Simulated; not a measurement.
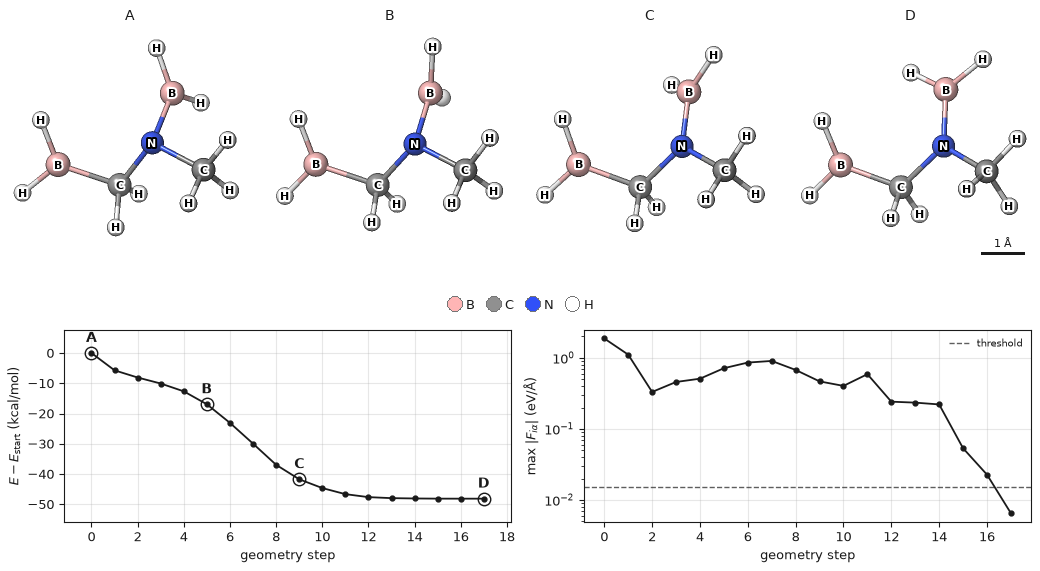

Frames of a relaxation of C₂H₉B₂N, marked on the history of the run. A ball-and-stick model, seen at a tilt.

The run was meant to prepare an end point of a later path (torsion) calculation, from a guessed geometry; whether the relaxed structure still is that end point isn't judged here.

Level of theory: RKS PBE/6-31G.

Input
```yaml
crystal:
  periodic: [false, false, false]
  atoms:
    - { symbol: B, position_ang: [-1.0568, 1.8042, 0.3329] }
    - { symbol: C, position_ang: [-0.5336, 0.4079, 0.7118] }
    - { symbol: "N", position_ang: [0.4679, -0.0302, -0.2625] }
    - { symbol: B, position_ang: [-0.0697, -0.5701, -1.5395] }
    - { symbol: C, position_ang: [1.3391, -1.089, 0.3333] }
    - { symbol: H, position_ang: [-1.9256, 2.3745, 1.0001] }
    - { symbol: H, position_ang: [-0.6862, 2.4162, -0.6362] }
    - { symbol: H, position_ang: [-1.3275, -0.3043, 0.7848] }
    - { symbol: H, position_ang: [-0.0864, 0.5445, 1.7699] }
    - { symbol: H, position_ang: [0.0802, -0.0574, -2.5481] }
    - { symbol: H, position_ang: [-0.8764, -1.5158, -1.4744] }
    - { symbol: H, position_ang: [0.7452, -1.9476, 0.6911] }
    - { symbol: H, position_ang: [1.8289, -0.6512, 1.2181] }
    - { symbol: H, position_ang: [2.0879, -1.4109, -0.3524] }
basis:
  gaussian: { orbitals: "6-31G" }
hamiltonian:
  xc: pbe
relax:
  f_tol: 0.015
  max_steps: 40
output:
  orbitals: {}
```

Command:
```bash
dft run input.yaml --threads 1 --pin off --max-ram 2048MiB --backend cpu --events-out ev --progress --plain --runs-dir out
```

### Describe the path.

H11 moves most after the best rigid fit: 1.82 Å. Largest moves by element: H 1.82 Å, N 0.41 Å, B 0.25 Å, C 0.08 Å. Some distances before and after: N3–B4 1.487 → 1.405 Å, B4–H10 1.141 → 1.205 Å, C2–H8 1.069 → 1.111 Å, B4–H11 1.245 → 1.206 Å. Bond angles that change, for instance: B4–N3–C5 107.2° → 122.8°, B1–C2–N3 109.9° → 118.6°, C2–N3–B4 115.6° → 123.1°. Among other motions, groups turn about B1–C2 by about 20°. After 17 geometry steps the energy has fallen by 48.1 kcal/mol. The largest force component goes from 1.9 to 0.0065 eV/Å. The run took 82 s on 1 thread of Intel(R) Xeon(R) Platinum 8259CL CPU @ 2.50GHz (Skylake/Cascade Lake) (shared host), peak memory 0.18 GiB. From step 0 to 5: H10 moves most (0.52 Å), energy −16.9 kcal/mol. From step 5 to 9: H11 moves most (0.77 Å), energy −24.8 kcal/mol. From step 9 to 17: H11 moves most (0.70 Å), energy −6.41 kcal/mol.

```json
{"step": "0", "E − E(0), kcal/mol": "0.00", "largest force component, eV/Å": "1.8737"}
{"step": "1", "E − E(0), kcal/mol": "-5.72", "largest force component, eV/Å": "1.1103"}
{"step": "2", "E − E(0), kcal/mol": "-8.09", "largest force component, eV/Å": "0.3313"}
{"step": "3", "E − E(0), kcal/mol": "-10.08", "largest force component, eV/Å": "0.4576"}
{"step": "4", "E − E(0), kcal/mol": "-12.67", "largest force component, eV/Å": "0.5090"}
{"step": "5", "E − E(0), kcal/mol": "-16.94", "largest force component, eV/Å": "0.7149"}
{"step": "6", "E − E(0), kcal/mol": "-23.09", "largest force component, eV/Å": "0.8583"}
{"step": "7", "E − E(0), kcal/mol": "-29.96", "largest force component, eV/Å": "0.9051"}
{"step": "8", "E − E(0), kcal/mol": "-36.95", "largest force component, eV/Å": "0.6761"}
{"step": "9", "E − E(0), kcal/mol": "-41.73", "largest force component, eV/Å": "0.4665"}
{"step": "10", "E − E(0), kcal/mol": "-44.64", "largest force component, eV/Å": "0.4030"}
{"step": "11", "E − E(0), kcal/mol": "-46.65", "largest force component, eV/Å": "0.5894"}
{"step": "12", "E − E(0), kcal/mol": "-47.64", "largest force component, eV/Å": "0.2416"}
{"step": "13", "E − E(0), kcal/mol": "-47.97", "largest force component, eV/Å": "0.2343"}
{"step": "14", "E − E(0), kcal/mol": "-48.08", "largest force component, eV/Å": "0.2210"}
{"step": "15", "E − E(0), kcal/mol": "-48.14", "largest force component, eV/Å": "0.0534"}
{"step": "16", "E − E(0), kcal/mol": "-48.15", "largest force component, eV/Å": "0.0227"}
{"step": "17", "E − E(0), kcal/mol": "-48.15", "largest force component, eV/Å": "0.0065"}
```
